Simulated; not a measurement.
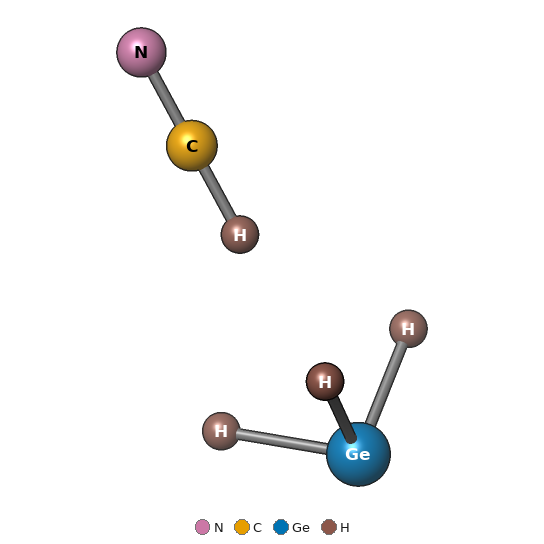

The species has charge −1 and is a spin singlet. The computed structure is the end point of a PBE0-D4/def2-TZVPD optimisation. No frequency run is at hand to confirm it as a minimum. Method: RKS PBE0-D4/def2-TZVPPD.

Computed properties:

The species is CH4GeN(-).
- HOMO energy (Kohn–Sham orbital): −0.85 eV
- dispersion correction: −9.1 kJ/mol

The PBE0-D4/def2-TZVPPD run behind this (7 atoms in its input) took 2.4 s of wall time on 2 threads of Arm Neoverse V2. The host was shared, and the program was a development build.
